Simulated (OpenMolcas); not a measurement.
# [C4CrN4]2− ([Cr(CN)4]2-): a chain of runs

Aim: a series of 10 runs (ROHF/ANO-RCC-MB, CASSCF(4,5)/ANO-RCC-VDZP, CASPT2[IPEA 0](4,5)/ANO-RCC-VDZP, PC-NEVPT2(4,5)/ANO-RCC-VDZP, MC-PDFT[ftLSDA](4,5)/ANO-RCC-VDZP, SC-NEVPT2(4,5)/ANO-RCC-VDZP) of C4CrN4. 

Program for the calculation: OpenMolcas 26.06.

1 further run of the same task is left out (set aside as unsound or not needed).

## (1) The molecule

[C4CrN4]2−: 9 atoms, total charge -2, spin state quintet. As SMILES, `N#[C][Cr-2]([C]#N)([C]#N)[C]#N`. The shape comes from GFN2-xTB, which is rough for such elements, and wasn't checked as a minimum.

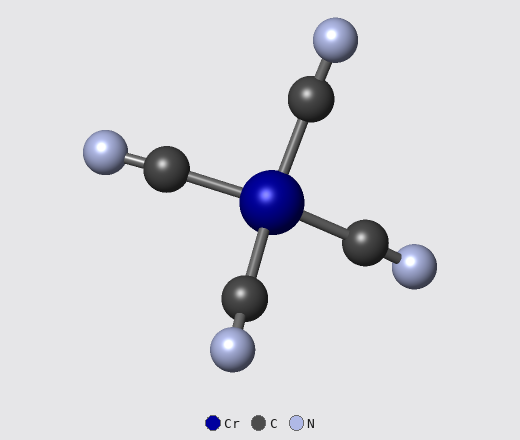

The structure, seen from a chosen angle (chromium blue, carbon dark grey, nitrogen light blue).

## (2) A single-point energy at ROHF/ANO-RCC-MB (DKH2) (run 1)

The input, step1.input:

```
* C4CrN4 Hartree-Fock
>>> EXPORT MOLCAS_PRINT=2

&GATEWAY
  Coord
  9
  angstrom
  Cr      -0.005270      -0.000760      -0.000940
  C       -0.628340      -0.067580       1.876850
  N       -0.773790      -0.106000       3.036960
  C        1.434230       0.051320      -1.358130
  N        2.422220       0.077190      -1.984560
  C       -0.414180       1.926410      -0.190870
  N       -0.824940       2.998340      -0.416490
  C       -0.402570      -1.912320      -0.328730
  N       -0.807350      -2.966600      -0.634080
  Basis
  ANO-RCC-MB
  Group
  NoSym

&SEWARD

&SCF
  UHF
  Charge
  -2
  Spin
  5
  PrOrbitals
  1 1

&RASSCF
  FileOrb
  $Project.UnaOrb
  Spin
  5
  Nactel
  4 0 0
  Inactive
  37
  Ras2
  4
  OutOrbitals
  Canonical
  OrbListing
  Nothing
```

Command:

```bash
$ export MOLCAS_MEM=1860
$ pymolcas step1.input > step1.log
```

Log:

```text
--- Start Module: gateway ---
[...]
--- Stop Module: gateway /rc=_RC_ALL_IS_WELL_ ---
[...]
      Basis functions           58
[...]
--- Start Module: scf ---
[...]
       Convergence after  24 Iterations
[...]
::    Total SCF energy                              -1418.6920002773
[...]
      Total spin, S                                     2.0576109184
[...]
--- Stop Module: scf /rc=_RC_ALL_IS_WELL_ ---
[...]
--- Start Module: rasscf ---
[...]
      Number of active orbitals                  4
[...]
      Spin quantum number                      2.0
[...]
      Active orbitals                            4
[...]
      Number of CSFs                             1
[...]
      Number of root(s) required                 1
[...]
      Convergence after  9 iterations
[...]
      printout of CI-coefficients larger than  0.05 for root  1
      energy=   -1418.681726
      conf/sym  1111     Coeff  Weight
             1  uuuu   1.00000 1.00000
      Natural orbitals and occupation numbers for root  1
      sym 1:   1.000000   1.000000   1.000000   1.000000
      ************************************************************************************************************************
      *                                                    Final results                                                     *
[...]
::    RASSCF root number  1 Total energy:  -1418.68172598
[...]
      Total electronic charge=   78.000000
      Total            charge=   -2.000000
[...]
      Dipole Moment (debye):
      Origin of the operator (angstrom)=   -0.0011   -0.0002   -0.0002
                   X= -3.5500E-02               Y= -4.3158E-03               Z= -7.3170E-03           Total=  3.6502E-02
      Center of Charge (angstrom)
[...]
--- Stop Module: rasscf /rc=_RC_ALL_IS_WELL_ ---
[...]
```

It took 18 s on 1 thread of Arm Neoverse V1, shared host; peak memory 0.42 GiB.

## (3) The excited states at CASSCF(4,5)/ANO-RCC-VDZP (DKH2, RICD fitting, 5 states averaged) (run 2)

The input, step2.input:

```
* C4CrN4 CASSCF

&GATEWAY
  COORD
  9
  angstrom
  Cr      -0.005270      -0.000760      -0.000940
  C       -0.628340      -0.067580       1.876850
  N       -0.773790      -0.106000       3.036960
  C        1.434230       0.051320      -1.358130
  N        2.422220       0.077190      -1.984560
  C       -0.414180       1.926410      -0.190870
  N       -0.824940       2.998340      -0.416490
  C       -0.402570      -1.912320      -0.328730
  N       -0.807350      -2.966600      -0.634080
  BASIS
  ANO-RCC-MB
  GROUP
  NoSym

&SEWARD

&RASSCF
  FILEORB
  $CurrDir/step1.RasOrb
  ALTER
  1
  1 42 49
  SPIN
  5
  NACTEL
  4 0 0
  INACTIVE
  37
  RAS2
  5
  CIROOT
  5 5 1
  ORBLISTING
  Nothing
>>> COPY $Project.RunFile RUNFIL1
>>> COPY $Project.RasOrb INPORB

&GATEWAY
  COORD
  9
  angstrom
  Cr      -0.005270      -0.000760      -0.000940
  C       -0.628340      -0.067580       1.876850
  N       -0.773790      -0.106000       3.036960
  C        1.434230       0.051320      -1.358130
  N        2.422220       0.077190      -1.984560
  C       -0.414180       1.926410      -0.190870
  N       -0.824940       2.998340      -0.416490
  C       -0.402570      -1.912320      -0.328730
  N       -0.807350      -2.966600      -0.634080
  BASIS
  ANO-RCC-VDZP
  GROUP
  NoSym
  RICD

&SEWARD
>>> COPY $Project.RunFile RUNFIL2

&EXPBAS

&RASSCF
  FILEORB
  $Project.ExpOrb
  SPIN
  5
  NACTEL
  4 0 0
  INACTIVE
  37
  RAS2
  5
  CIROOT
  5 5 1
  ORBLISTING
  Nothing
  ORBAPPEAR
  Compact
```

Command:

```bash
$ export MOLCAS_MEM=1860
$ pymolcas step2.input > step2.log
```

Log:

```text
--- Start Module: gateway ---
[...]
      Basis functions           58
[...]
      Number of active orbitals                  5
[...]
      Spin quantum number                      2.0
[...]
      Active orbitals                            5
[...]
      Number of CSFs                             5
[...]
      Number of root(s) required                 5
[...]
      Convergence after 15 iterations
[...]
      Natural orbitals and occupation numbers for root  1
      sym 1:   1.000000   1.000000   1.000000   1.000000  -0.000000
      Natural orbitals and occupation numbers for root  2
      sym 1:  -0.000000   1.000000   1.000000   1.000000   1.000000
      Natural orbitals and occupation numbers for root  3
      sym 1:   1.000000   1.000000   0.000000   1.000000   1.000000
[...]
::    RASSCF root number  1 Total energy:  -1418.67855075
::    RASSCF root number  2 Total energy:  -1418.56248345
[...]
      Basis functions          146
[...]
--- Start Module: expbas ---
[...]
      Convergence after 16 iterations
[...]
      Natural orbitals and occupation numbers for root  2
      sym 1:  -0.000000   1.000000   1.000000   1.000000   1.000000
      Natural orbitals and occupation numbers for root  3
      sym 1:   1.000000   1.000000   0.000000   1.000000   1.000000
      Natural orbitals and occupation numbers for root  4
      sym 1:   1.000000   1.000000  -0.000000   1.000000   1.000000
      Natural orbitals and occupation numbers for root  5
      sym 1:   1.000000   0.000000   1.000000   1.000000   1.000000
[...]
::    RASSCF root number  2 Total energy:  -1419.12420481
::    RASSCF root number  3 Total energy:  -1419.12350492
::    RASSCF root number  4 Total energy:  -1419.12342970
::    RASSCF root number  5 Total energy:  -1419.11836247
[...]
      Total electronic charge=   78.000000
      Total            charge=   -2.000000
[...]
```

Wall time 57 s (1 thread of Arm Neoverse V1, shared host); peak memory 0.42 GiB.

The roots found:

| excited state | energy (eV) |
| --- | --- |
| 1 | 2.863 |
| 2 | 2.882 |
| 3 | 2.884 |
| 4 | 3.022 |

## (4) A calculation of the kind “magnetism” at CASSCF(4,5)/ANO-RCC-VDZP (DKH2, RICD fitting, multiplet size 5, 5 states averaged, second multiplicity 3, second roots 15) (run 3)

The input, step3.inp:

```
&GATEWAY
Coord
9
angstrom
Cr      -0.005270      -0.000760      -0.000940
C       -0.628340      -0.067580       1.876850
N       -0.773790      -0.106000       3.036960
C        1.434230       0.051320      -1.358130
N        2.422220       0.077190      -1.984560
C       -0.414180       1.926410      -0.190870
N       -0.824940       2.998340      -0.416490
C       -0.402570      -1.912320      -0.328730
N       -0.807350      -2.966600      -0.634080
Basis=ANO-RCC-VDZP
Group=NoSym
RICD
AMFI
AngMom=0.0 0.0 0.0
&SEWARD
&RASSCF
FileOrb=$CurrDir/step2.RasOrb
Spin=5
Nactel=4 0 0
Inactive=37
Ras2=5
CIRoot=5 5 1
OrbListing=Nothing
OrbAppear=Compact
>>> COPY $Project.JobIph JOB001
&RASSCF
FileOrb=$CurrDir/step2.RasOrb
Spin=3
Nactel=4 0 0
Inactive=37
Ras2=5
CIRoot=15 15 1
OrbListing=Nothing
OrbAppear=Compact
>>> COPY $Project.JobIph JOB002
&RASSI
NrOfJobIphs=2 all
SpinOrbit
MEES
EPRG=1.0
Properties=3
'ANGMOM' 1
'ANGMOM' 2
'ANGMOM' 3
&SINGLE_ANISO
MLTP=1
5
TINT=0 300 7
```

Command:

```bash
$ export MOLCAS_MEM=1860
$ pymolcas step3.inp > step3.log
```

Log:

```text
--- Start Module: gateway ---
[...]
      Basis functions          146
[...]
      Number of active orbitals                  5
[...]
      Spin quantum number                      2.0
[...]
      Active orbitals                            5
[...]
      Number of CSFs                             5
[...]
      Number of root(s) required                 5
[...]
      Convergence after  4 iterations
[...]
      Natural orbitals and occupation numbers for root  1
      sym 1:   1.000000   1.000000   1.000000   1.000000   0.000000
      Natural orbitals and occupation numbers for root  2
      sym 1:  -0.000000   1.000000   1.000000   1.000000   1.000000
      Natural orbitals and occupation numbers for root  3
      sym 1:   1.000000   1.000000   1.000000   0.000000   1.000000
[...]
::    RASSCF root number  1 Total energy:  -1419.22940517
::    RASSCF root number  2 Total energy:  -1419.12420479
[...]
      Convergence after 16 iterations
[...]
      Natural orbitals and occupation numbers for root 12
      sym 1:   0.973601   0.916094   0.983044   0.141766   0.985494
      Natural orbitals and occupation numbers for root 13
      sym 1:   0.499450   0.958162   1.461337   0.223599   0.857452
      Natural orbitals and occupation numbers for root 14
      sym 1:   0.499045   0.958235   0.857536   0.223450   1.461735
      Natural orbitals and occupation numbers for root 15
      sym 1:   0.454645   1.627204   0.800011   0.318209   0.799931
[...]
      Total electronic charge=   78.000000
      Total            charge=   -2.000000
[...]
--- Start Module: rassi ---
[...]
::    SO-RASSI State   67     Total energy:   -1419.07915625563214
::    SO-RASSI State   68     Total energy:   -1419.07267154985675
::    SO-RASSI State   69     Total energy:   -1419.07267149507129
::    SO-RASSI State   70     Total energy:   -1419.07264231910540
[...]
```

Wall time 64 s (1 thread of Arm Neoverse V1, shared host); peak memory 0.18 GiB.

Runs 4 to 9 aren't shown in full; the table further down has their settings and results.

## (5) A single-point energy at SC-NEVPT2(4,5)/ANO-RCC-VDZP (DKH2, RICD fitting, pt2 variant SC-NEVPT2) (run 10)

The input, step10.input:

```
>>> EXPORT MOLCAS_PRINT=2
&GATEWAY
Coord
9
angstrom
Cr      -0.005270      -0.000760      -0.000940
C       -0.628340      -0.067580       1.876850
N       -0.773790      -0.106000       3.036960
C        1.434230       0.051320      -1.358130
N        2.422220       0.077190      -1.984560
C       -0.414180       1.926410      -0.190870
N       -0.824940       2.998340      -0.416490
C       -0.402570      -1.912320      -0.328730
N       -0.807350      -2.966600      -0.634080
Basis=ANO-RCC-VDZP
Group=NoSym
RICD
&SEWARD
&RASSCF
FileOrb=$CurrDir/step2.RasOrb
Spin=5
Nactel=4 0 0
Inactive=37
Ras2=5
OrbListing=Nothing
OrbAppear=Compact
&CASPT2
SC-NEVPT2
```

Command:

```bash
$ export MOLCAS_MEM=1860
$ pymolcas step10.input > step10.log
```

Log:

```text
--- Start Module: gateway ---
[...]
--- Stop Module: gateway /rc=_RC_ALL_IS_WELL_ ---
[...]
      Basis functions          146
[...]
--- Start Module: rasscf ---
[...]
      Number of active orbitals                  5
[...]
      Spin quantum number                      2.0
[...]
      Active orbitals                            5
[...]
      Number of CSFs                             5
[...]
      Number of root(s) required                 1
[...]
      Convergence after 12 iterations
[...]
      printout of CI-coefficients larger than  0.05 for root  1
      energy=   -1419.234301
      conf/sym  11111     Coeff  Weight
             2  uuu0u   1.00000 1.00000
      Natural orbitals and occupation numbers for root  1
      sym 1:   1.000000   1.000000   1.000000   0.000000   1.000000
      ************************************************************************************************************************
      *                                                    Final results                                                     *
[...]
::    RASSCF root number  1 Total energy:  -1419.23430121
[...]
      Total electronic charge=   78.000000
      Total            charge=   -2.000000
[...]
      Dipole Moment (debye):
      Origin of the operator (angstrom)=   -0.0011   -0.0002   -0.0002
                   X= -4.9568E-02               Y= -6.9095E-03               Z= -8.2083E-03           Total=  5.0716E-02
      Center of Charge (angstrom)
[...]
--- Stop Module: rasscf /rc=_RC_ALL_IS_WELL_ ---
[...]
--- Start Module: caspt2 ---
[...]
      E2 (Variational):          -1.5290199340
[...]
      E2 (Variational):          -1.5289905574
      Total energy:           -1420.7632917641
[...]
      Reference weight:           0.64931
[...]
::    SC-NEVPT2 Root  1     Total energy:  -1420.76329176
[...]
--- Stop Module: caspt2 /rc=_RC_ALL_IS_WELL_ ---
[...]
```

It took 36 s on 1 thread of Arm Neoverse V1, shared host; peak memory 0.24 GiB.

## (6) The series

| run | level | integral approximation | task | partner | energy (Eh) | wall time |
| --- | --- | --- | --- | --- | --- | --- |
| 1 | ROHF/ANO-RCC-MB (DKH2) | none | energy | base | -1418.681726 | 18 s |
| 2 | CASSCF(4,5)/ANO-RCC-VDZP (DKH2, RICD fitting, 5 states averaged) | RICD | excited | base | -1419.229406 | 57 s |
| 3 | CASSCF(4,5)/ANO-RCC-VDZP (DKH2, RICD fitting, multiplet size 5, 5 states averaged, second multiplicity 3, second roots 15) | RICD | magnetism | base | -1419.229405 | 64 s |
| 4 | CASPT2[IPEA 0](4,5)/ANO-RCC-VDZP (DKH2, RICD fitting, ipea shift 0 Eh, multiplet size 5, pt2 variant XMS, 5 states averaged) | RICD | magnetism | base | -1420.818278 | 4.2 min |
| 5 | PC-NEVPT2(4,5)/ANO-RCC-VDZP (DKH2, RICD fitting, pt2 variant QD-PC-NEVPT2, 5 states averaged) | RICD | excited | base | -1420.759927 | 51 s |
| 6 | MC-PDFT[ftLSDA](4,5)/ANO-RCC-VDZP (DKH2, RICD fitting, 5 states averaged) | RICD | excited | base | -1418.809756 | 36 s |
| 7 | CASPT2[IPEA 0](4,5)/ANO-RCC-VDZP (DKH2, RICD fitting, ipea shift 0 Eh, pt2 variant SS) | RICD | energy | other spin | -1420.727243 | 62 s |
| 8 | SC-NEVPT2(4,5)/ANO-RCC-VDZP (DKH2, RICD fitting, pt2 variant SC-NEVPT2) | RICD | energy | other spin | -1420.695756 | 57 s |
| 9 | CASPT2[IPEA 0](4,5)/ANO-RCC-VDZP (DKH2, RICD fitting, ipea shift 0 Eh, pt2 variant SS) | RICD | energy | base | -1420.808329 | 42 s |
| 10 | SC-NEVPT2(4,5)/ANO-RCC-VDZP (DKH2, RICD fitting, pt2 variant SC-NEVPT2) | RICD | energy | base | -1420.763292 | 36 s |

## (7) Results

| quantity | value |
| --- | --- |
| run 10, SC-NEVPT2(4,5)/ANO-RCC-VDZP: total energy | -1420.76329 Eh |
| vertical energy of the triplet above the quintet, CASPT2[IPEA 0](4,5)/ANO-RCC-VDZP | 2.206 eV |
| vertical energy of the triplet above the quintet, SC-NEVPT2(4,5)/ANO-RCC-VDZP | 1.838 eV |

**Reading.** At CASPT2[IPEA 0](4,5)/ANO-RCC-VDZP: at this shape the triplet lies 2.21 eV (51 kcal/mol) above the quintet. At SC-NEVPT2(4,5)/ANO-RCC-VDZP: at this shape the triplet lies 1.84 eV (177 kJ/mol) above the quintet. In run 1 the basis is minimal, so the values are rough. All runs together took 11 min, the longest 4.2 min.

A small anion of this charge may not be bound in the gas phase; the finite basis can hold electrons that would leave.
